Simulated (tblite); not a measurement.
# Si$_{2}$PH$_{4}$Cl: geometry relaxation

System: Si$_{2}$PH$_{4}$Cl, SMILES [SiH3]P[Si]Cl.
Method: GFN2-xTB geometry optimisation, gas phase (tblite 0.8.0).

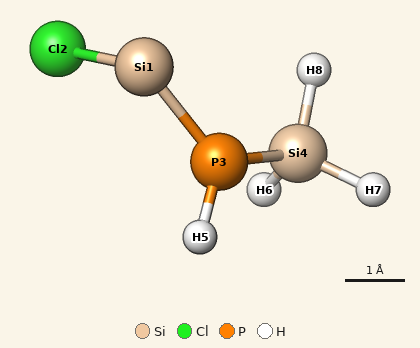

Figure 1. The input geometry (ball-and-stick view, seen at a tilt; atoms are numbered from 1 in the order of the input). Bond lengths as drawn: Cl–Si 2.09 Å, H–P 1.41 Å, H–Si 1.46 to 1.48 Å and P–Si 2.13 to 2.15 Å.

The input
```
{"job": {"kind": "relax", "xc": "GFN2-xTB", "basis": "xTB"}, "charge": 0, "multiplicity": 1}
Si     2.177400     0.567093     0.969038
Cl     3.240828    -1.006101     0.101819
P      0.366897     1.013865    -0.050480
Si    -1.258957    -0.394498    -0.008212
H      0.384460     1.970860    -1.090904
H     -1.240346    -1.230739    -1.199743
H     -2.531181     0.349421     0.121350
H     -1.138868    -1.268978     1.185470
```

The first line tells a small driver script what to run in tblite; the rest is the geometry in Å.

Run on 1 CPU thread, shared host.

Run as:
```bash
OMP_NUM_THREADS=1 python <driver script> task.json out
```

What the program printed
```
step      E/eV     max force
  0    -341.51408    1.951
  1    -341.62402    0.938
  2    -341.67123    0.901
  3    -341.70737    1.112
  4    -341.79311    0.959
  5    -341.84142    1.064
  6    -341.89374    0.930
  7    -341.97564    0.800
  8    -342.00439    0.597
  9    -342.03976    0.510
 10    -342.06911    0.360
 11    -342.08489    0.337
 12    -342.10023    0.406
 13    -342.12443    0.536
 14    -342.15165    0.673
 15    -342.17777    0.636
 16    -342.19594    0.418
 17    -342.20438    0.245
 18    -342.20898    0.223
 19    -342.21511    0.320
 20    -342.22283    0.377
 21    -342.23353    0.288
 22    -342.23671    0.155
 23    -342.23790    0.111
 24    -342.23892    0.099
 25    -342.24003    0.117
 26    -342.24130    0.148
 27    -342.24285    0.170
 28    -342.24456    0.152
 29    -342.24621    0.114
 30    -342.24753    0.111
 31    -342.24845    0.099
 32    -342.24933    0.118
 33    -342.25075    0.136
 34    -342.25308    0.177
 35    -342.25604    0.182
 36    -342.25862    0.125
 37    -342.26004    0.091
 38    -342.26072    0.084
 39    -342.26144    0.079
 40    -342.26235    0.121
 41    -342.26352    0.147
 42    -342.26506    0.149
 43    -342.26684    0.148
 44    -342.26825    0.088
 45    -342.26890    0.047
 46    -342.26905    0.032
 47    -342.26910    0.027
 48    -342.26919    0.026
 49    -342.26933    0.032
 50    -342.26951    0.039
 51    -342.26965    0.031
 52    -342.26972    0.023
 53    -342.26977    0.023
 54    -342.26985    0.029
 55    -342.27004    0.050
 56    -342.27057    0.105
 57    -342.27235    0.227
 58    -342.27352    0.457
 59    -342.27783    0.339
 60    -342.28550    0.325
 61    -342.29571    0.310
 62    -342.30871    0.425
 63    -342.31164    0.435
 64    -342.32621    0.361
 65    -342.33060    0.428
 66    -342.34159    0.461
 67    -342.35867    0.330
 68    -342.36967    0.421
 69    -342.38882    0.258
 70    -342.40227    0.212
 71    -342.41306    0.291
 72    -342.41577    0.495
 73    -342.42213    0.302
 74    -342.42463    0.176
 75    -342.42699    0.218
 76    -342.42929    0.207
 77    -342.42995    0.222
 78    -342.43063    0.246
 79    -342.43186    0.188
 80    -342.43326    0.182
 81    -342.43615    0.196
 82    -342.43976    0.218
 83    -342.44348    0.203
 84    -342.44607    0.125
 85    -342.44754    0.052
 86    -342.44808    0.042
 87    -342.44829    0.029
 88    -342.44839    0.028
 89    -342.44843    0.019
 90    -342.44847    0.015
 91    -342.44848    0.017
 92    -342.44851    0.017
 93    -342.44855    0.026
 94    -342.44861    0.039
 95    -342.44873    0.053
 96    -342.44895    0.063
 97    -342.44935    0.066
 98    -342.44993    0.069
 99    -342.45071    0.085
100    -342.45144    0.073
101    -342.45186    0.064
102    -342.45226    0.067
103    -342.45275    0.071
104    -342.45360    0.139
105    -342.45270    0.160
106    -342.45538    0.127
107    -342.45652    0.103
108    -342.45640    0.148
109    -342.45809    0.078
110    -342.45845    0.059
111    -342.45873    0.057
112    -342.45890    0.048
113    -342.45908    0.044
114    -342.45929    0.051
115    -342.45944    0.048
116    -342.45960    0.035
117    -342.45970    0.033
118    -342.45977    0.035
119    -342.45984    0.024
120    -342.45991    0.022
121    -342.45999    0.024
122    -342.46009    0.030
123    -342.46018    0.030
124    -342.46026    0.022
125    -342.46032    0.020
126    -342.46037    0.018
127    -342.46040    0.014
128    -342.46041    0.010
129    -342.46042    0.005
```

Trajectory as extended XYZ (Å, eV, eV/Å), 27 frames, from step=0 to step=129
```
8
Properties=species:S:1:pos:R:3:forces:R:3 step=0 energy=-341.51408
Si    2.1774    0.5671    0.9690    1.7470  -0.3360   0.7640
Cl    3.2408   -1.0061    0.1018   -0.2790   0.1250  -0.0200
P     0.3669    1.0139   -0.0505   -0.6800   1.6710  -0.7410
Si   -1.2590   -0.3945   -0.0082   -1.1030  -0.6020   0.0010
H     0.3845    1.9709   -1.0909   -0.1260  -0.9550   0.5210
H    -1.2403   -1.2307   -1.1997   -0.1050  -0.1470  -0.1630
H    -2.5312    0.3494    0.1213    0.3040  -0.0840  -0.1110
H    -1.1389   -1.2690    1.1855    0.2420   0.3290  -0.2500
8
Properties=species:S:1:pos:R:3:forces:R:3 step=5 energy=-341.84142
Si    2.3626    0.5744    1.0319   -0.8310   0.5580  -0.3220
Cl    3.1826   -1.0054    0.0746    0.0550  -0.3260  -0.2610
P     0.2975    1.1607    0.1109   -0.0170  -0.1020   0.4330
Si   -1.3229   -0.4289   -0.0593    0.8950   0.5730  -0.0340
H     0.3576    1.8242   -1.1243    0.1440  -0.6420   0.3020
H    -1.2757   -1.2773   -1.2498   -0.0610   0.0270   0.0030
H    -2.5309    0.3606    0.0928   -0.1860  -0.0100  -0.1180
H    -1.0707   -1.2073    1.1517    0.0010  -0.0780  -0.0030
8
Properties=species:S:1:pos:R:3:forces:R:3 step=10 energy=-342.06911
Si    2.3126    0.6571    0.9621    0.3020  -0.0970  -0.0760
Cl    3.1235   -1.0253    0.0242   -0.3000   0.1980  -0.0060
P     0.2599    1.2409    0.2701   -0.3250  -0.0050  -0.0870
Si   -1.2436   -0.3663   -0.0788   -0.1250  -0.1330   0.2350
H     0.3946    1.5987   -1.0534    0.2920  -0.0360  -0.0600
H    -1.2910   -1.2576   -1.2470    0.2120   0.1950   0.0040
H    -2.5189    0.3382    0.0368   -0.0190   0.0250  -0.0800
H    -1.0368   -1.1847    1.1144   -0.0360  -0.1480   0.0700
8
Properties=species:S:1:pos:R:3:forces:R:3 step=15 energy=-342.17777
Si    2.3197    0.7262    0.8726   -0.2030   0.4310   0.2000
Cl    2.9547   -0.9824   -0.0304   -0.1040  -0.2770  -0.2020
P     0.1808    1.2750    0.3095    0.6160   0.1580   0.0240
Si   -1.2530   -0.3790    0.0059   -0.2470  -0.1220  -0.1550
H     0.5623    1.4453   -1.0124   -0.0700  -0.0250  -0.0040
H    -1.1830   -1.1453   -1.2371    0.1870  -0.0420  -0.0410
H    -2.5333    0.3294   -0.0285   -0.0560  -0.0870   0.1400
H    -1.0480   -1.2683    1.1487   -0.1210  -0.0350   0.0380
8
Properties=species:S:1:pos:R:3:forces:R:3 step=20 energy=-342.22283
Si    2.3327    0.7887    0.8797    0.1420  -0.1750  -0.0310
Cl    2.8609   -0.9886   -0.0702   -0.1300   0.1310   0.0610
P     0.2200    1.2953    0.3182   -0.2450  -0.1290  -0.0440
Si   -1.2665   -0.3856    0.0131    0.3230   0.1920  -0.0270
H     0.5968    1.3957   -1.0104   -0.0260   0.0060  -0.0550
H    -1.1070   -1.1227   -1.2424    0.0870   0.0010   0.0190
H    -2.5508    0.3060   -0.0113   -0.0640  -0.0220   0.0740
H    -1.0860   -1.2878    1.1517   -0.0860  -0.0040   0.0040
8
Properties=species:S:1:pos:R:3:forces:R:3 step=25 energy=-342.24003
Si    2.3460    0.7924    0.8774   -0.0400  -0.0250   0.0090
Cl    2.7871   -0.9763   -0.0824   -0.0100  -0.0630  -0.0190
P     0.2224    1.3005    0.3143   -0.0040   0.1090  -0.0420
Si   -1.2382   -0.3692    0.0135   -0.0510  -0.0740   0.0560
H     0.6050    1.3744   -1.0199   -0.0390   0.0180   0.0330
H    -1.0432   -1.1066   -1.2366    0.0450   0.0160   0.0060
H    -2.5535    0.2795    0.0139    0.0810  -0.0230  -0.0120
H    -1.1254   -1.2936    1.1482    0.0180   0.0420  -0.0320
8
Properties=species:S:1:pos:R:3:forces:R:3 step=30 energy=-342.24753
Si    2.3124    0.7672    0.8775    0.0020  -0.0100   0.0190
Cl    2.7392   -1.0052   -0.0956   -0.0580  -0.0100  -0.0070
P     0.2071    1.3446    0.3001    0.0040  -0.0490  -0.0050
Si   -1.2133   -0.3742    0.0280    0.0390   0.0790  -0.0330
H     0.5891    1.3906   -1.0354   -0.0320   0.0120   0.0230
H    -0.9735   -1.0861   -1.2271    0.0170  -0.0280   0.0040
H    -2.5264    0.2606    0.0222   -0.0710   0.0230  -0.0460
H    -1.1342   -1.2967    1.1586    0.1000  -0.0170   0.0460
8
Properties=species:S:1:pos:R:3:forces:R:3 step=35 energy=-342.25604
Si    2.2849    0.7295    0.8914   -0.0300  -0.0170  -0.0250
Cl    2.6561   -1.0430   -0.1127   -0.0620   0.0350   0.0080
P     0.1963    1.3807    0.3040    0.0530  -0.0290   0.0450
Si   -1.1883   -0.3558    0.0303   -0.0950  -0.1490   0.0450
H     0.5446    1.4056   -1.0365    0.0590   0.0610  -0.0360
H    -0.9071   -1.0876   -1.2129   -0.0300   0.0450   0.0910
H    -2.5241    0.2508   -0.0078    0.0960  -0.0800  -0.0170
H    -1.0622   -1.2792    1.1725    0.0080   0.1340  -0.1110
8
Properties=species:S:1:pos:R:3:forces:R:3 step=40 energy=-342.26235
Si    2.2583    0.7035    0.8952   -0.0070  -0.0100  -0.0220
Cl    2.5575   -1.0673   -0.1319   -0.0180   0.0010   0.0000
P     0.1896    1.4009    0.3021    0.0140   0.0400   0.0130
Si   -1.1724   -0.3569    0.0401    0.0470   0.0500  -0.0150
H     0.5385    1.4317   -1.0414    0.0380   0.0400   0.0310
H    -0.8420   -1.0740   -1.1861   -0.0230  -0.0830  -0.0850
H    -2.5103    0.2195   -0.0300   -0.0450  -0.0240  -0.0020
H    -1.0190   -1.2565    1.1803   -0.0070  -0.0140   0.0790
8
Properties=species:S:1:pos:R:3:forces:R:3 step=45 energy=-342.26890
Si    2.2378    0.6756    0.8978    0.0040  -0.0170  -0.0350
Cl    2.4766   -1.0973   -0.1481   -0.0010   0.0150   0.0140
P     0.1851    1.4271    0.3075    0.0050   0.0150   0.0070
Si   -1.1426   -0.3558    0.0295   -0.0310  -0.0330  -0.0130
H     0.5549    1.5032   -1.0287    0.0060   0.0070   0.0160
H    -0.8311   -1.1095   -1.1867    0.0200  -0.0080   0.0270
H    -2.5038    0.1678   -0.0525    0.0040   0.0110   0.0060
H    -0.9767   -1.2102    1.2095   -0.0060   0.0090  -0.0220
8
Properties=species:S:1:pos:R:3:forces:R:3 step=50 energy=-342.26951
Si    2.2389    0.6767    0.8867   -0.0060   0.0210  -0.0060
Cl    2.4628   -1.0986   -0.1497    0.0060  -0.0230  -0.0040
P     0.1819    1.4288    0.3108    0.0060  -0.0130   0.0170
Si   -1.1456   -0.3573    0.0272    0.0140   0.0230   0.0280
H     0.5624    1.5075   -1.0218   -0.0130   0.0100  -0.0030
H    -0.8162   -1.1143   -1.1791    0.0070  -0.0220  -0.0210
H    -2.5058    0.1672   -0.0534   -0.0020   0.0040  -0.0110
H    -0.9782   -1.2090    1.2076   -0.0100  -0.0010   0.0000
8
Properties=species:S:1:pos:R:3:forces:R:3 step=55 energy=-342.27004
Si    2.2408    0.6777    0.8770    0.0410  -0.0130  -0.0140
Cl    2.4707   -1.1089   -0.1460   -0.0120   0.0140   0.0120
P     0.1819    1.4263    0.3170   -0.0080   0.0030  -0.0060
Si   -1.1444   -0.3567    0.0254   -0.0020  -0.0250  -0.0430
H     0.5529    1.5252   -1.0174   -0.0120   0.0040   0.0100
H    -0.8154   -1.1286   -1.1766   -0.0070   0.0310   0.0310
H    -2.5038    0.1711   -0.0582    0.0070  -0.0010  -0.0180
H    -0.9825   -1.2052    1.2070   -0.0070  -0.0140   0.0270
8
Properties=species:S:1:pos:R:3:forces:R:3 step=60 energy=-342.28550
Si    2.3584    0.7443    0.6567    0.0720  -0.0980  -0.0950
Cl    2.4805   -1.1931   -0.0859   -0.0280   0.0940   0.0700
P     0.2077    1.3738    0.4276   -0.0190  -0.0160  -0.0490
Si   -1.1320   -0.3762    0.0388   -0.0650  -0.1160  -0.2960
H     0.4254    1.6793   -0.9136   -0.0110  -0.0100   0.1010
H    -0.7681   -1.2189   -1.1178    0.0280   0.1490   0.1280
H    -2.4501    0.2063   -0.2092    0.0090  -0.0020   0.0200
H    -1.1215   -1.2146    1.2317    0.0150   0.0000   0.1220
8
Properties=species:S:1:pos:R:3:forces:R:3 step=65 energy=-342.33060
Si    2.4624    0.7743    0.2462   -0.4200  -0.0640  -0.0490
Cl    2.4153   -1.2843    0.0304    0.0960   0.0410   0.0730
P     0.2673    1.2905    0.5434    0.2850  -0.1290   0.0450
Si   -1.1180   -0.4037    0.0396   -0.1210   0.0000   0.2210
H     0.2386    1.9296   -0.6853   -0.0590  -0.0040   0.0120
H    -0.6143   -1.3270   -0.9667    0.0930  -0.0610  -0.2300
H    -2.3507    0.2304   -0.4465    0.1140  -0.0760   0.0890
H    -1.3002   -1.2088    1.2673    0.0130   0.2930  -0.1610
8
Properties=species:S:1:pos:R:3:forces:R:3 step=70 energy=-342.40227
Si    2.4375    0.7365   -0.1583   -0.2000  -0.0610  -0.0310
Cl    2.5190   -1.2968    0.2160    0.0700   0.0440   0.0300
P     0.3686    1.1732    0.5693    0.0180  -0.1090   0.0840
Si   -1.1160   -0.4208    0.0191    0.0420  -0.0040  -0.0280
H     0.0853    2.1309   -0.3860   -0.0060  -0.0700  -0.0410
H    -0.5989   -1.4452   -0.8921    0.0790   0.0550  -0.1020
H    -2.2609    0.2389   -0.6078    0.0240   0.0110   0.0640
H    -1.4343   -1.1157    1.2680   -0.0270   0.1330   0.0250
8
Properties=species:S:1:pos:R:3:forces:R:3 step=75 energy=-342.42699
Si    2.3920    0.6936   -0.3819   -0.1430  -0.0310   0.0120
Cl    2.7230   -1.2062    0.3586    0.0280   0.0200  -0.0170
P     0.4153    1.0811    0.5773    0.0340  -0.1070   0.1860
Si   -1.1347   -0.4310    0.0079   -0.0490   0.0400   0.0410
H     0.0250    2.1116   -0.2478    0.0090   0.0280  -0.1380
H    -0.6381   -1.4556   -0.9072    0.0870  -0.0280  -0.1060
H    -2.2314    0.3003   -0.6242    0.0060  -0.0010   0.0170
H    -1.5508   -1.0929    1.2457    0.0270   0.0800   0.0050
8
Properties=species:S:1:pos:R:3:forces:R:3 step=80 energy=-342.43326
Si    2.3419    0.6483   -0.4486   -0.0990   0.0910  -0.0480
Cl    2.8222   -1.1471    0.4164    0.0340  -0.1120   0.0380
P     0.4108    1.0504    0.5911    0.0530  -0.0250   0.1730
Si   -1.1584   -0.4303    0.0082    0.0230  -0.0560   0.1170
H     0.0279    2.0836   -0.2350   -0.0140   0.0280  -0.1120
H    -0.6604   -1.4337   -0.9331    0.0470  -0.0350  -0.0650
H    -2.2293    0.3322   -0.6249   -0.0600  -0.0090   0.0330
H    -1.5544   -1.1026    1.2543    0.0160   0.1180  -0.1350
8
Properties=species:S:1:pos:R:3:forces:R:3 step=85 energy=-342.44754
Si    2.2359    0.5914   -0.4954    0.0200  -0.0460   0.0130
Cl    2.7314   -1.1868    0.4324   -0.0190   0.0480  -0.0100
P     0.3895    1.1349    0.6386   -0.0210  -0.0370   0.0030
Si   -1.1041   -0.4192    0.0242    0.0110   0.0260  -0.0410
H     0.0160    2.1036   -0.2772   -0.0140  -0.0060  -0.0050
H    -0.5387   -1.3877   -0.9224    0.0120  -0.0010  -0.0020
H    -2.2219    0.2654   -0.6229    0.0070   0.0040   0.0360
H    -1.5080   -1.1007    1.2510    0.0040   0.0120   0.0050
8
Properties=species:S:1:pos:R:3:forces:R:3 step=90 energy=-342.44847
Si    2.2196    0.5685   -0.5192    0.0050   0.0060  -0.0080
Cl    2.7615   -1.1624    0.4571   -0.0050  -0.0050   0.0130
P     0.3915    1.1243    0.6404    0.0010   0.0070  -0.0060
Si   -1.1055   -0.4179    0.0182    0.0030  -0.0100  -0.0040
H     0.0098    2.0943   -0.2712    0.0000   0.0010   0.0010
H    -0.5411   -1.3849   -0.9311   -0.0060   0.0050  -0.0020
H    -2.2254    0.2756   -0.6123   -0.0030   0.0050   0.0060
H    -1.5103   -1.0966    1.2464    0.0040  -0.0080   0.0000
8
Properties=species:S:1:pos:R:3:forces:R:3 step=95 energy=-342.44873
Si    2.2203    0.5626   -0.5233    0.0000   0.0070  -0.0040
Cl    2.7754   -1.1512    0.4756   -0.0050  -0.0080   0.0120
P     0.3927    1.1227    0.6355   -0.0170  -0.0170  -0.0190
Si   -1.1080   -0.4221    0.0172    0.0150   0.0500  -0.0060
H     0.0101    2.0887   -0.2806    0.0020  -0.0060   0.0060
H    -0.5510   -1.3805   -0.9451   -0.0110   0.0040   0.0020
H    -2.2304    0.2860   -0.5944    0.0050  -0.0140   0.0030
H    -1.5089   -1.1054    1.2434    0.0120  -0.0170   0.0060
8
Properties=species:S:1:pos:R:3:forces:R:3 step=100 energy=-342.45144
Si    2.2358    0.5485   -0.4859    0.0260  -0.0280   0.0040
Cl    2.6975   -1.1593    0.5738    0.0200  -0.0050   0.0010
P     0.3782    1.1588    0.5894    0.0150   0.0640  -0.0300
Si   -1.0938   -0.4197    0.0125   -0.0170  -0.0310  -0.0380
H     0.0194    2.0761   -0.3874   -0.0010  -0.0240   0.0360
H    -0.5967   -1.3324   -1.0295   -0.0180   0.0600   0.0360
H    -2.2660    0.3001   -0.4777   -0.0260  -0.0390  -0.0030
H    -1.3742   -1.1713    1.2332    0.0010   0.0020  -0.0070
8
Properties=species:S:1:pos:R:3:forces:R:3 step=105 energy=-342.45270
Si    2.2553    0.4818   -0.4317    0.0170  -0.0400   0.0210
Cl    2.6455   -1.1385    0.7915   -0.0010   0.0470  -0.0210
P     0.3621    1.2160    0.4998   -0.0370  -0.0820  -0.0650
Si   -1.0909   -0.4135   -0.0056   -0.0500   0.0830   0.1250
H     0.0309    2.0150   -0.5830    0.0420   0.0360   0.0130
H    -0.7136   -1.1905   -1.1975   -0.0300   0.0460   0.0720
H    -2.3525    0.3026   -0.2291    0.0780  -0.1390   0.0000
H    -1.1366   -1.2720    1.1839   -0.0190   0.0500  -0.1440
8
Properties=species:S:1:pos:R:3:forces:R:3 step=110 energy=-342.45845
Si    2.2807    0.4796   -0.4179   -0.0140  -0.0180   0.0100
Cl    2.6730   -1.1268    0.8155    0.0000   0.0170  -0.0030
P     0.3645    1.2021    0.4786    0.0460   0.0310  -0.0220
Si   -1.1082   -0.4041   -0.0043    0.0110   0.0120  -0.0010
H     0.0617    2.0117   -0.6044    0.0070   0.0040   0.0150
H    -0.7565   -1.1581   -1.2141   -0.0080  -0.0040   0.0140
H    -2.3857    0.2746   -0.1880   -0.0440   0.0050  -0.0230
H    -1.1292   -1.2780    1.1629    0.0020  -0.0490   0.0090
8
Properties=species:S:1:pos:R:3:forces:R:3 step=115 energy=-342.45944
Si    2.2616    0.4488   -0.4399    0.0150  -0.0170  -0.0040
Cl    2.6764   -1.1148    0.8386    0.0000   0.0100  -0.0020
P     0.3710    1.2072    0.4766   -0.0260   0.0090   0.0030
Si   -1.1110   -0.3973   -0.0021    0.0350   0.0330   0.0000
H     0.0678    2.0192   -0.6037    0.0000   0.0070  -0.0020
H    -0.7518   -1.1423   -1.2150   -0.0150  -0.0110   0.0010
H    -2.4007    0.2619   -0.1840    0.0010   0.0060  -0.0040
H    -1.1132   -1.2817    1.1578   -0.0090  -0.0360   0.0080
8
Properties=species:S:1:pos:R:3:forces:R:3 step=120 energy=-342.45991
Si    2.2587    0.4351   -0.4521   -0.0190   0.0030   0.0080
Cl    2.7046   -1.0981    0.8511   -0.0080   0.0100  -0.0010
P     0.3739    1.2041    0.4773    0.0180  -0.0030  -0.0070
Si   -1.1120   -0.3949   -0.0009   -0.0090  -0.0150   0.0090
H     0.0668    2.0176   -0.6018    0.0050  -0.0040   0.0020
H    -0.7658   -1.1421   -1.2171   -0.0050   0.0010   0.0080
H    -2.3998    0.2708   -0.1808    0.0130   0.0010   0.0010
H    -1.1262   -1.2916    1.1526    0.0050   0.0060  -0.0200
8
Properties=species:S:1:pos:R:3:forces:R:3 step=125 energy=-342.46032
Si    2.2535    0.4056   -0.4561    0.0030  -0.0040   0.0020
Cl    2.7006   -1.0686    0.9121    0.0050  -0.0060   0.0010
P     0.3775    1.2080    0.4568   -0.0120   0.0130  -0.0090
Si   -1.1129   -0.3928   -0.0022   -0.0090   0.0050  -0.0010
H     0.0761    2.0014   -0.6390    0.0000  -0.0010   0.0070
H    -0.8051   -1.1068   -1.2479   -0.0010  -0.0060   0.0060
H    -2.4082    0.2721   -0.1228    0.0130  -0.0050   0.0050
H    -1.0813   -1.3179    1.1275    0.0010   0.0030  -0.0110
8
Properties=species:S:1:pos:R:3:forces:R:3 step=129 energy=-342.46042
Si    2.2563    0.4030   -0.4480   -0.0010   0.0000   0.0010
Cl    2.6932   -1.0697    0.9255    0.0000   0.0010   0.0000
P     0.3753    1.2138    0.4487   -0.0010   0.0000  -0.0020
Si   -1.1125   -0.3910   -0.0043    0.0020  -0.0050   0.0000
H     0.0791    2.0000   -0.6534    0.0020   0.0000   0.0010
H    -0.8168   -1.1000   -1.2559   -0.0020   0.0030   0.0030
H    -2.4112    0.2693   -0.1018    0.0000   0.0000  -0.0010
H    -1.0633   -1.3245    1.1175    0.0010   0.0020  -0.0020
```

Results in brief

| quantity | value |
| --- | --- |
| outcome | converged |
| total energy | −342.4604 eV |
| wall time | 2.4 s |
| peak memory | 0.18 GiB |

Hardware: one thread of Arm Neoverse V1. The machine was shared with other jobs.
